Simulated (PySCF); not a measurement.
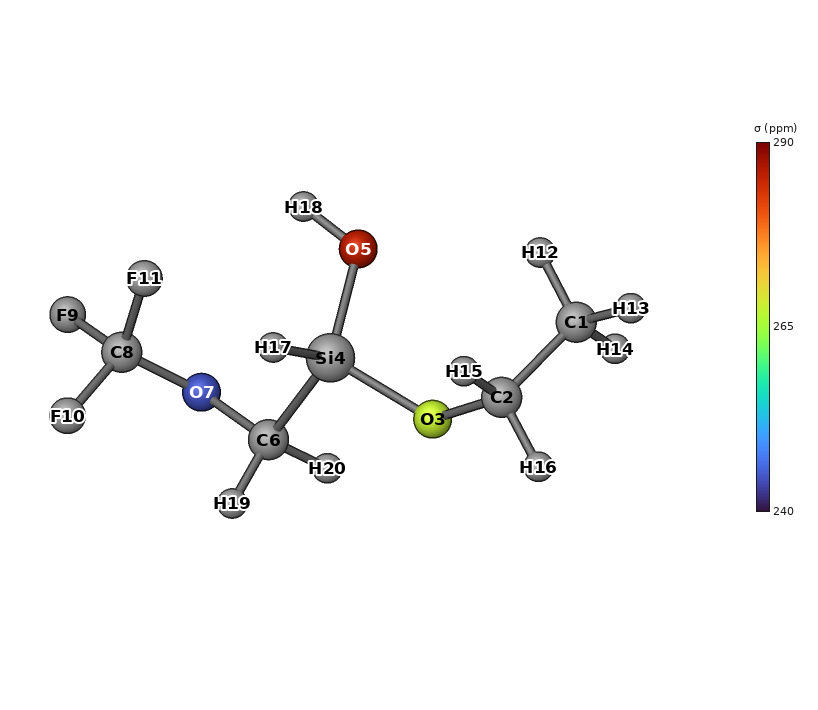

Atoms are coloured by their isotropic NMR shieldings (O only, the others grey). The computed structure is the end point of a PBE0-D3(BJ)/def2-SVP optimisation. No frequency run is at hand to confirm it as a minimum. Level of theory: GIAO PBE0/pcSseg-1 NMR shielding, non-relativistic, IEF-PCM benzene (PySCF 2.14.0).

List the isotropic NMR shieldings of the O atoms.

```json
{"atom": "O3", "σ (ppm)": "267.6"}
{"atom": "O5", "σ (ppm)": "285.6"}
{"atom": "O7", "σ (ppm)": "244.6"}
```

The PBE0/pcSseg-1 NMR shielding run behind this (20 atoms in its input) needed 2.1 min on one thread (processor not recorded).
